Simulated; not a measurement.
# Cs on Rh(111): change of the work function, part 2 of 3

Wanted: Δφ(θ) for Cs/Rh(111), starting from the fcc site.

Plane-wave DFT, PBE, built-in PAW.

So far, work function, upper face (eV): step 2 (the clean slab) 5.17.

## Step 3: Adsorbate added, k-mesh 4×4×1, coverage 0.111 ML

System of this step: Cs/Rh(111). The cell holds 37 atoms: 36 Rh and 1 Cs. Cell: a = 8.061 Å, b = 8.061 Å, c = 28.234 Å, α = 90.0°, β = 90.0°, γ = 60.0°. Vacuum lies along c.

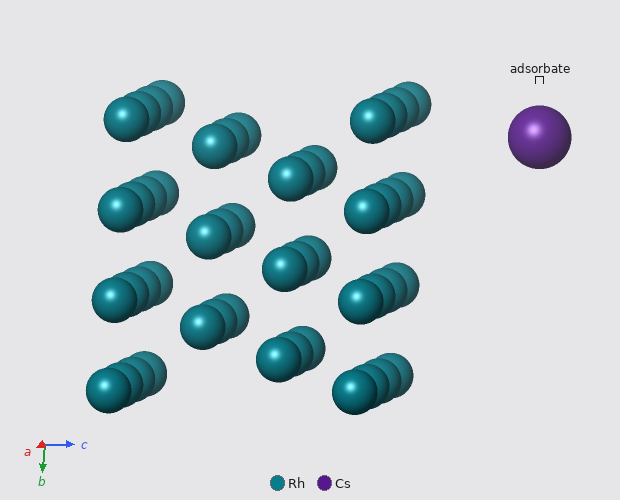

The cell of this step (rhodium blue, caesium purple). Some periodic images of atoms are drawn too.

The clean slab as it ended is repeated in the plane and the adsorbate is set on one face; the cell's size fixes the coverage, and the k-mesh shrinks with it to keep the sampling density about even. Adsorbate and upper layers relax, since the dipole depends on the height.

Input file input.yaml:

```yaml
crystal:
  lattice:
    - [8.0610173054, -1.0e-10, 0.0]
    - [4.0305086528, 6.9810457668, 0.0]
    - [0.0, 0.0, 28.2344550838]
  atoms:
    - { symbol: Rh, position: [0.0, 0.0, 0.3187594722] }
    - { symbol: Rh, position: [0.1111111111, 0.1111111111, 0.3964635049] }
    - { symbol: Rh, position: [0.2222222222, 0.2222222222, 0.4740338714] }
    - { symbol: Rh, position: [0.0, 0.0, 0.5515888451] }
    - { symbol: Rh, position: [0.0, 0.3333333333, 0.3187594722] }
    - { symbol: Rh, position: [0.1111111111, 0.4444444444, 0.3964635049] }
    - { symbol: Rh, position: [0.2222222222, 0.5555555556, 0.4740338714] }
    - { symbol: Rh, position: [0.0, 0.3333333333, 0.5515888451] }
    - { symbol: Rh, position: [0.0, 0.6666666667, 0.3187594722] }
    - { symbol: Rh, position: [0.1111111111, 0.7777777778, 0.3964635049] }
    - { symbol: Rh, position: [0.2222222222, 0.8888888889, 0.4740338714] }
    - { symbol: Rh, position: [0.0, 0.6666666667, 0.5515888451] }
    - { symbol: Rh, position: [0.3333333333, 0.0, 0.3187594722] }
    - { symbol: Rh, position: [0.4444444444, 0.1111111111, 0.3964635049] }
    - { symbol: Rh, position: [0.5555555556, 0.2222222222, 0.4740338714] }
    - { symbol: Rh, position: [0.3333333333, 0.0, 0.5515888451] }
    - { symbol: Rh, position: [0.3333333333, 0.3333333333, 0.3187594722] }
    - { symbol: Rh, position: [0.4444444444, 0.4444444444, 0.3964635049] }
    - { symbol: Rh, position: [0.5555555556, 0.5555555556, 0.4740338714] }
    - { symbol: Rh, position: [0.3333333333, 0.3333333333, 0.5515888451] }
    - { symbol: Rh, position: [0.3333333333, 0.6666666667, 0.3187594722] }
    - { symbol: Rh, position: [0.4444444444, 0.7777777778, 0.3964635049] }
    - { symbol: Rh, position: [0.5555555556, 0.8888888889, 0.4740338714] }
    - { symbol: Rh, position: [0.3333333333, 0.6666666667, 0.5515888451] }
    - { symbol: Rh, position: [0.6666666667, 0.0, 0.3187594722] }
    - { symbol: Rh, position: [0.7777777778, 0.1111111111, 0.3964635049] }
    - { symbol: Rh, position: [0.8888888889, 0.2222222222, 0.4740338714] }
    - { symbol: Rh, position: [0.6666666667, 0.0, 0.5515888451] }
    - { symbol: Rh, position: [0.6666666667, 0.3333333333, 0.3187594722] }
    - { symbol: Rh, position: [0.7777777778, 0.4444444444, 0.3964635049] }
    - { symbol: Rh, position: [0.8888888889, 0.5555555556, 0.4740338714] }
    - { symbol: Rh, position: [0.6666666667, 0.3333333333, 0.5515888451] }
    - { symbol: Rh, position: [0.6666666667, 0.6666666667, 0.3187594722] }
    - { symbol: Rh, position: [0.7777777778, 0.7777777778, 0.3964635049] }
    - { symbol: Rh, position: [0.8888888889, 0.8888888889, 0.4740338714] }
    - { symbol: Rh, position: [0.6666666667, 0.6666666667, 0.5515888451] }
    - { symbol: Cs, position: [0.1111111111, 0.1111111111, 0.6812405278] }
kpoints:
  mp_grid: { grid: [4, 4, 1] }
hamiltonian:
  xc: pbe
scf:
  occupations: { method: fermi_dirac, width: 0.1 }
  convergence: { dr2_threshold: 1.0e-08 }
efield:
  axis: 3
  dipole_correction: true
  ramp_position: 0.97
  ramp_width: 0.06
relax:
  f_tol: 0.02
  max_steps: 60
  constraints:
    - { sites: [0, 1, 4, 5, 8, 9, 12, 13, 16, 17, 20, 21, 24, 25, 28, 29, 32, 33] }
output:
  write_potential: true
  write_density: true
  volumetric_format: npy
```

On the command line:

```sh
dft run input.yaml --threads 4 --pin off --max-ram 16384MiB --backend cpu --events-out ev --progress --plain --runs-dir out
```

Numbers of over 12 decimals in the logs are rounded to 6 here.

What it wrote:

```text
[...]
Crystal: 37 atoms, lattice volume = 1588.875 Å³
Basis set: ecut = 420 eV, 31241 PW (Γ), exchange–correlation on 108×108×384 points (8 copies of the dense FFT grid, shifted against one another)
Bands: 373, of which v1, the nominal top of the filled ones, is band 311 counted from 1 (310 counted from 0)
Symmetry: 6 space group operations
[...]
k-points: 4 of 16 (time reversal used)
[...]
SCF iter   1: F=—  HF=-236163.107295 eV  |F-HF|=—  |Δ(HF+E_count)|=         —  Δρ=8.04e-3  dr2=2.44e1  ethr=1.77e-3  p=1.510 e·Å  D=1.72e-1 V/Å  ΔV_dip=-4.85 eV  dr2_dipole=1.80e1  V_vac-E_F(+/−)=0.20/5.06 eV  ⟨swp⟩=7.0  Hψ=5950  notcnv=0  defer=16
[...]
SCF iter  13: F=-236162.734228 eV  HF=-236162.734228 eV  |F-HF|=1.08e-9  |Δ(HF+E_count)|=   5.44e-8  Δρ=2.98e-7  dr2=3.10e-9  ethr=1.61e-12  p=1.232 e·Å  D=1.40e-1 V/Å  ΔV_dip=-3.96 eV  dr2_dipole=3.83e-10  V_vac-E_F(+/−)=1.21/5.18 eV  ⟨swp⟩=9.5  Hψ=10104  notcnv=0
SCF 1 converged in 13 iterations: F = -236162.734228 eV  dr2 = 3.10e-9
[...]
relax step   1: F+E_penalty+E_count = -236162.73422841 eV  Δ(F+E_penalty+E_count) = +0.000e0 eV  max|allowed force component| = 8.359e-1 eV/Å  Δτ_max = 0.0000 Å  (13 SCF iters, accepted)
[...]
SCF iter   9: F=-236162.847920 eV  HF=-236162.847920 eV  |F-HF|=2.16e-8  |Δ(HF+E_count)|=   1.08e-7  Δρ=4.16e-7  dr2=7.53e-9  ethr=1.61e-12  p=1.201 e·Å  D=1.37e-1 V/Å  ΔV_dip=-3.86 eV  dr2_dipole=3.25e-10  V_vac-E_F(+/−)=1.32/5.18 eV  ⟨swp⟩=10.0  Hψ=10706  notcnv=0
SCF 2 converged in 9 iterations: F = -236162.847920 eV  dr2 = 7.53e-9
[...]
relax step   2: F+E_penalty+E_count = -236162.84791960 eV  Δ(F+E_penalty+E_count) = -1.137e-1 eV  max|allowed force component| = 7.342e-1 eV/Å  Δτ_max = 0.1415 Å  (9 SCF iters, accepted)
SCF iter   1: F=—  HF=-236162.978058 eV  |F-HF|=—  |Δ(HF+E_count)|=         —  Δρ=2.34e-3  dr2=5.38e-1  ethr=9.05e-4  p=1.201 e·Å  D=1.37e-1 V/Å  ΔV_dip=-3.86 eV  dr2_dipole=1.56e-1  V_vac-E_F(+/−)=1.32/5.19 eV  ⟨swp⟩=4.2  Hψ=3140  notcnv=0  defer=46
[...]
SCF iter  10: F=-236162.972841 eV  HF=-236162.972841 eV  |F-HF|=1.03e-8  |Δ(HF+E_count)|=   3.64e-8  Δρ=2.33e-7  dr2=1.03e-9  ethr=1.61e-12  p=1.117 e·Å  D=1.27e-1 V/Å  ΔV_dip=-3.59 eV  dr2_dipole=3.64e-13  V_vac-E_F(+/−)=1.59/5.18 eV  ⟨swp⟩=9.0  Hψ=9713  notcnv=0
SCF 3 converged in 10 iterations: F = -236162.972841 eV  dr2 = 1.03e-9
[...]
relax step   3: F+E_penalty+E_count = -236162.97284146 eV  Δ(F+E_penalty+E_count) = -1.249e-1 eV  max|allowed force component| = 4.691e-1 eV/Å  Δτ_max = 0.1924 Å  (10 SCF iters, accepted)
[...]
relax step   4: F+E_penalty+E_count = -236163.03110259 eV  Δ(F+E_penalty+E_count) = -5.826e-2 eV  max|allowed force component| = 1.005e-1 eV/Å  Δτ_max = 0.1973 Å  (10 SCF iters, accepted)
[...]
relax step   5: F+E_penalty+E_count = -236163.03392487 eV  Δ(F+E_penalty+E_count) = -2.822e-3 eV  max|allowed force component| = 3.289e-2 eV/Å  Δτ_max = 0.0396 Å  (8 SCF iters, accepted)
SCF iter   1: F=—  HF=-236163.031164 eV  |F-HF|=—  |Δ(HF+E_count)|=         —  Δρ=3.27e-4  dr2=1.09e-2  ethr=4.89e-7  p=1.005 e·Å  D=1.14e-1 V/Å  ΔV_dip=-3.23 eV  dr2_dipole=3.46e-3  V_vac-E_F(+/−)=1.95/5.18 eV  ⟨swp⟩=4.2  Hψ=2999  notcnv=0  defer=65
[...]
SCF iter   8: F=-236163.034209 eV  HF=-236163.034209 eV  |F-HF|=1.45e-8  |Δ(HF+E_count)|=   7.94e-8  Δρ=1.81e-7  dr2=9.40e-10  ethr=1.61e-12  p=0.996 e·Å  D=1.13e-1 V/Å  ΔV_dip=-3.20 eV  dr2_dipole=1.25e-11  V_vac-E_F(+/−)=1.98/5.18 eV  ⟨swp⟩=9.0  Hψ=9620  notcnv=0
SCF 6 converged in 8 iterations: F = -236163.034209 eV  dr2 = 9.40e-10
relax step   6: F+E_penalty+E_count = -236163.03420907 eV  Δ(F+E_penalty+E_count) = -2.842e-4 eV  max|allowed force component| = 7.984e-3 eV/Å  Δτ_max = 0.0144 Å  (8 SCF iters, accepted)
NSCF: frozen V_eff on 4 k-points
[...]
SCF converged after 8 iterations
Free energy (F): -236163.034209 eV
[...]
Internal energy: -236161.107432 eV  (E = F + TS)
E sigma→0 (E₀):  -236162.070821 eV
Entropy (-TS):   -1.926777 eV (-52.075 meV/atom)
Fermi energy:    4.839536 eV
Dipole field:    D = 0.113447 V/Å  (p = 0.996146 e·Å, saw-weighted, corrected)
Work function:   Φ+ = 1.9798 eV   Φ− = 5.1829 eV
[...]
--- Forces (eV/Å), atoms counted from 1 ---
  atom   1  Rh    -0.00522966    -0.00301934     0.04233192
  atom   2  Rh    -0.00000000     0.00000000    -0.02244574
  atom   3  Rh    -0.00078150    -0.00045120     0.00035232
  atom   4  Rh    -0.00427859    -0.00247024    -0.00719155
  atom   5  Rh     0.00000000     0.00603869     0.04233192
  atom   6  Rh     0.01036694     0.00469667    -0.04780781
  atom   7  Rh    -0.00029468     0.00017013     0.00047923
  atom   8  Rh     0.00000000     0.00494049    -0.00719155
  atom   9  Rh    -0.00775165     0.00447541     0.04282483
  atom  10  Rh     0.00111603    -0.01132637    -0.04780781
  atom  11  Rh     0.00000000     0.00090240     0.00035232
  atom  12  Rh     0.00000609    -0.00000352    -0.00152334
  atom  13  Rh     0.00522966    -0.00301934     0.04233192
  atom  14  Rh     0.00925091     0.00662970    -0.04780781
  atom  15  Rh    -0.00000000    -0.00034027     0.00047923
  atom  16  Rh     0.00427859    -0.00247024    -0.00719155
  atom  17  Rh    -0.00211528    -0.00122126     0.04089021
  atom  18  Rh     0.00000000     0.00000000     0.00041006
  atom  19  Rh     0.00029468     0.00017013     0.00047923
  atom  20  Rh     0.00218102     0.00125921    -0.00158944
  atom  21  Rh     0.00000000     0.00244251     0.04089021
  atom  22  Rh    -0.00111603    -0.01132637    -0.04780781
  atom  23  Rh    -0.00036422     0.00021028     0.00152534
  atom  24  Rh    -0.00000000    -0.00251842    -0.00158944
  atom  25  Rh    -0.00000000    -0.00895083     0.04282483
  atom  26  Rh    -0.00925091     0.00662970    -0.04780781
  atom  27  Rh     0.00078150    -0.00045120     0.00035232
  atom  28  Rh     0.00000000     0.00000704    -0.00152334
  atom  29  Rh     0.00211528    -0.00122126     0.04089021
  atom  30  Rh    -0.01036694     0.00469667    -0.04780781
  atom  31  Rh    -0.00000000    -0.00042057     0.00152534
  atom  32  Rh    -0.00218102     0.00125921    -0.00158944
  atom  33  Rh     0.00775165     0.00447541     0.04282483
  atom  34  Rh    -0.00000000     0.00000000    -0.05341489
  atom  35  Rh     0.00036422     0.00021028     0.00152534
  atom  36  Rh    -0.00000609    -0.00000352    -0.00152334
  atom  37  Cs     0.00000000     0.00000000     0.00798358
  max |Σ_I F_I| component: 1.53e-5 eV/Å
--- Band table (eV) ---
  k-point 0: bands = [... 307 lower, 4.7525, 4.7525, 4.7527, 4.8092, 4.8092, 4.8107, 4.8153, 4.8153, ... 58 higher]
  k-point 1: bands = [... 307 lower, 4.7969, 4.8041, 4.8141, 4.8401, 4.8680, 4.9415, 4.9471, 4.9721, ... 58 higher]
  k-point 2: bands = [... 307 lower, 4.6816, 4.8269, 4.8300, 4.9672, 4.9700, 4.9898, 4.9937, 5.0111, ... 58 higher]
  k-point 3: bands = [... 307 lower, 4.6809, 4.8422, 4.8774, 4.8924, 4.9573, 4.9880, 4.9925, 5.0646, ... 58 higher]
--- Relaxed structure (6 steps of the walk, 6 accepted, 0 SCFs on fresh bases) ---
  F+E_penalty+E_count = -236163.03420907 eV   max|allowed force component| = 7.984e-3 eV/Å
  atoms:
    - { symbol: Rh, position: [1.1111113280699722e-11, 1.1111113280699722e-11, 0.3187594722] }
    - { symbol: Rh, position: [0.111111, 0.111111, 0.3964635049] }
    - { symbol: Rh, position: [0.222291, 0.222291, 0.474061] }
    - { symbol: Rh, position: [-0.000542805, -0.000542805, 0.551469] }
    - { symbol: Rh, position: [1.1111084274872951e-11, 0.333333, 0.3187594722] }
    - { symbol: Rh, position: [0.111111, 0.444444, 0.3964635049] }
    - { symbol: Rh, position: [0.222190, 0.555572, 0.474317] }
    - { symbol: Rh, position: [-0.000542805, 0.334419, 0.551469] }
    - { symbol: Rh, position: [-2.2222279572048365e-11, 0.666667, 0.3187594722] }
    - { symbol: Rh, position: [0.111111, 0.777778, 0.3964635049] }
    - { symbol: Rh, position: [0.222291, 0.888751, 0.474061] }
    - { symbol: Rh, position: [1.4334804758930897e-5, 0.666659, 0.552098] }
    - { symbol: Rh, position: [0.333333, 1.111111328069972e-11, 0.3187594722] }
    - { symbol: Rh, position: [0.444444, 0.111111, 0.3964635049] }
    - { symbol: Rh, position: [0.555572, 0.222190, 0.474317] }
    - { symbol: Rh, position: [0.334419, -0.000542805, 0.551469] }
    - { symbol: Rh, position: [0.333333, 0.333333, 0.3187594722] }
    - { symbol: Rh, position: [0.444444, 0.444444, 0.3964635049] }
    - { symbol: Rh, position: [0.555572, 0.555572, 0.474317] }
    - { symbol: Rh, position: [0.333262, 0.333262, 0.552152] }
    - { symbol: Rh, position: [0.333333, 0.666667, 0.3187594722] }
    - { symbol: Rh, position: [0.444444, 0.777778, 0.3964635049] }
    - { symbol: Rh, position: [0.556003, 0.888665, 0.474030] }
    - { symbol: Rh, position: [0.333262, 0.666809, 0.552152] }
    - { symbol: Rh, position: [0.666667, -2.2222204306928902e-11, 0.3187594722] }
    - { symbol: Rh, position: [0.777778, 0.111111, 0.3964635049] }
    - { symbol: Rh, position: [0.888751, 0.222291, 0.474061] }
    - { symbol: Rh, position: [0.666659, 1.4334804758936247e-5, 0.552098] }
    - { symbol: Rh, position: [0.666667, 0.333333, 0.3187594722] }
    - { symbol: Rh, position: [0.777778, 0.444444, 0.3964635049] }
    - { symbol: Rh, position: [0.888665, 0.556003, 0.474030] }
    - { symbol: Rh, position: [0.666809, 0.333262, 0.552152] }
    - { symbol: Rh, position: [0.666667, 0.666667, 0.3187594722] }
    - { symbol: Rh, position: [0.777778, 0.777778, 0.3964635049] }
    - { symbol: Rh, position: [0.888665, 0.888665, 0.474030] }
    - { symbol: Rh, position: [0.666659, 0.666659, 0.552098] }
    - { symbol: Cs, position: [0.111111, 0.111111, 0.660515] }
```

Elapsed: 15 min, on 4 threads of Arm Neoverse V1, shared host; peak memory 9.8 GiB.

The steps of the relaxation:

| step | energy less that of the first step (eV) | largest force component (eV/Å) |
| --- | --- | --- |
| 1 | 0.0000 | 0.8359 |
| 2 | -0.1137 | 0.7342 |
| 3 | -0.2386 | 0.4691 |
| 4 | -0.2969 | 0.1005 |
| 5 | -0.2997 | 0.0329 |
| 6 | -0.3000 | 0.0080 |

Forces are held to the 6 operations that the run works with; a distortion that breaks them can't arise in this run.

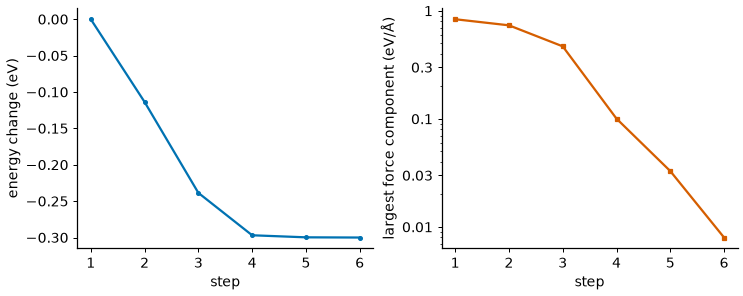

Energy and largest force along the relaxation.

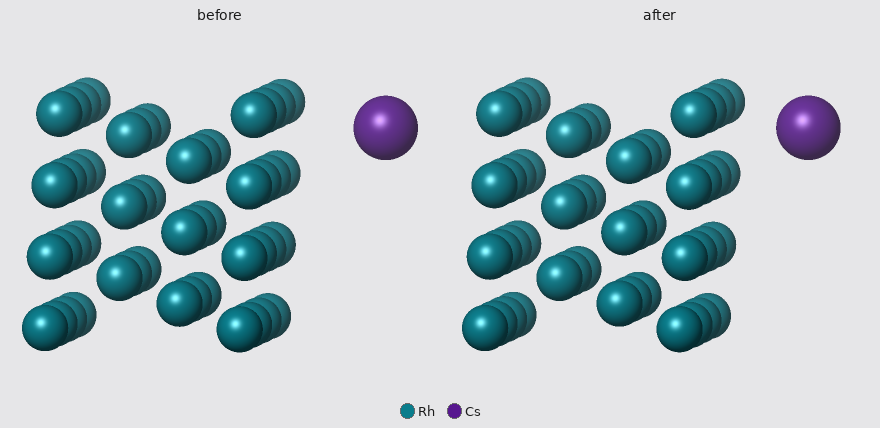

Before and after, at one scale.

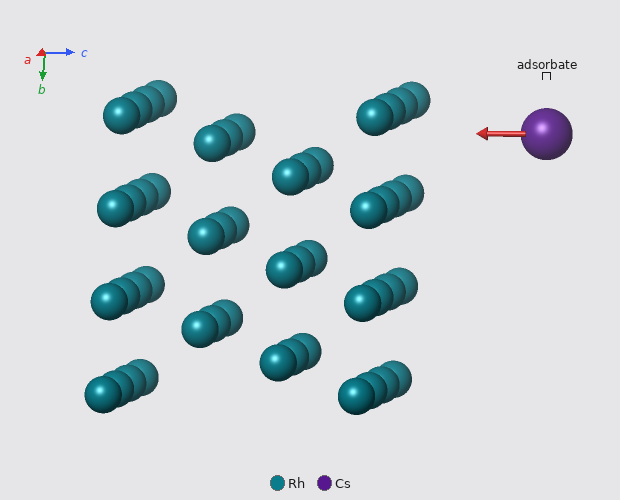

Displacements in the relaxation, exaggerated; the longest in the cell stands for 0.59 Å. Some periodic images of atoms are drawn too.

The atoms that moved most (Å):

| atom | dx | dy | dz | length |
| --- | --- | --- | --- | --- |
| Cs37 | 0.000 | 0.000 | -0.585 | 0.585 |
| Rh24 | 0.000 | 0.001 | 0.016 | 0.016 |
| Rh20 | -0.001 | 0.000 | 0.016 | 0.016 |
| Rh32 | 0.001 | 0.000 | 0.016 | 0.016 |
| Rh28 | 0.000 | 0.000 | 0.014 | 0.014 |
| Rh12 | 0.000 | 0.000 | 0.014 | 0.014 |
| Rh36 | 0.000 | 0.000 | 0.014 | 0.014 |
| Rh8 | 0.000 | 0.008 | -0.003 | 0.008 |

The relaxed structure:

```
Rh Cs
1.0
     8.06102    0.00000    0.00000
     4.03051    6.98105    0.00000
     0.00000    0.00000   28.23446
Rh Cs
36 1
Direct
  0.00000 0.00000 0.31876
  0.11111 0.11111 0.39646
  0.22229 0.22229 0.47406
  0.99946 0.99946 0.55147
  0.00000 0.33333 0.31876
  0.11111 0.44444 0.39646
  0.22219 0.55557 0.47432
  0.99946 0.33442 0.55147
  0.00000 0.66667 0.31876
  0.11111 0.77778 0.39646
  0.22229 0.88875 0.47406
  0.00001 0.66666 0.55210
  0.33333 0.00000 0.31876
  0.44444 0.11111 0.39646
  0.55557 0.22219 0.47432
  0.33442 0.99946 0.55147
  0.33333 0.33333 0.31876
  0.44444 0.44444 0.39646
  0.55557 0.55557 0.47432
  0.33326 0.33326 0.55215
  0.33333 0.66667 0.31876
  0.44444 0.77778 0.39646
  0.55600 0.88867 0.47403
  0.33326 0.66681 0.55215
  0.66667 0.00000 0.31876
  0.77778 0.11111 0.39646
  0.88875 0.22229 0.47406
  0.66666 0.00001 0.55210
  0.66667 0.33333 0.31876
  0.77778 0.44444 0.39646
  0.88867 0.55600 0.47403
  0.66681 0.33326 0.55215
  0.66667 0.66667 0.31876
  0.77778 0.77778 0.39646
  0.88867 0.88867 0.47403
  0.66666 0.66666 0.55210
  0.11111 0.11111 0.66051
```

Numbers from this step:

| Property | Result |
| --- | --- |
| energy at zero smearing | -236162.0708 eV |
| work function, upper face | 1.980 eV |
| work function, lower face | 5.183 eV |
| dipole along the normal | 0.9961 e·Å |
| step between the vacuum levels | -3.203 eV |

Running mean over 2.194 Å of the planar mean; the ramp of the sawtooth is left out. Table of electron's electrostatic potential energy less the Fermi level by z:

```csv
z (Å),electron's electrostatic potential energy less the Fermi level (eV)
4,5.18
6,5.11
8,-5.56
10,-13.1
12,-13.3
14,-13.1
16,-11.6
18,1.87
20,1.43
22,1.97
24,1.98
```

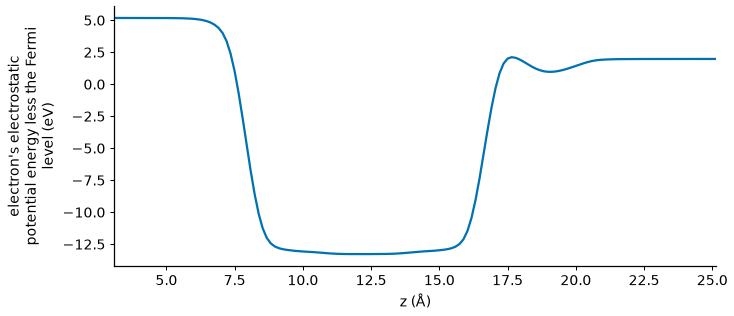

Electron's electrostatic potential energy less the Fermi level against z.

The relaxation took 6 steps and lowered the energy by 0.30 eV; the largest force on the free atoms ends at 0.0080 eV/Å.

The covered face has 1.98 eV, -3.19 eV against the clean one; the bare back face has moved by +0.01 eV, a measure of how thin the slab is.

(Continued in part 3 of 3.)

[Logs are printed without paths, hosts, clocks, repeated set-up lines and the standing remarks that a program may print on its own settings, such as how far it seeks lower states.]

[Hosts, paths, dates, database ids (printed as entryN), source tags and the programs' standing remarks are cut or masked in the printed files.]

[Maps of the electrostatic potential energy from the program leave out the sawtooth potential of an applied field or a dipole correction, so their vacuum need not be flat; planar profiles and work functions include it.]
